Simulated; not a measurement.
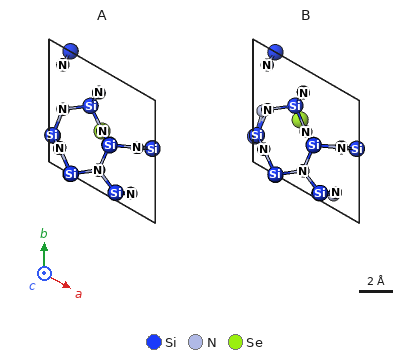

Two geometries of a defect cell of composition Si17N23Se (cell charge −1), drawn at one scale. One is the start of a relaxation, the other its converged end. A ball-and-stick model of the cell of the calculation (origin shifted), seen along the c axis.

Computed with an electronic-structure code, DFT, PBEsol, PAW, plane waves. Set-up: plane-wave cutoff 420 eV; k-point mesh 1 × 1 × 1; mesh shifted by (0.25, 0.25, 0.25); no spin polarisation; atoms relaxed in a fixed cell; force threshold 0.03 eV/Å; at most 80 steps.

Which one is relaxed?

Answer. Structure B is the relaxed one. After 9 geometry steps the energy has fallen by 10.387 eV per cell of the calculation. The largest force component goes from 22 to 0.022 eV/Å. The largest move is that of the Se atom, 0.79 Å along [−1 1 0]. Largest moves by element: Se 0.79 Å, N 0.30 Å, Si 0.13 Å. The cell stays as it was. Among the contacts that change: Se–Si 1.699 → 2.331 Å, Se–Si 1.730 → 2.332 Å, N–Se 2.817 → 2.357 Å, N–Se 2.766 → 2.389 Å. Among the angles between lasting bonds that change: Si–Se–Si 112.8° → 81.7°, N–Si–Se 114.6° → 97.6°, N–Si–Se 113.5° → 97.4°. Cost: 31 s on 1 × NVIDIA H100 80GB HBM3 with 2 threads of AMD EPYC 7R13 Processor, peak memory 1.2 GiB.

Limits of the set-up: the periodic images lie only 7.6 Å apart, so the values are limited by the cell's size; the cell is charged, on a uniform background, and energies carry no finite-size correction.
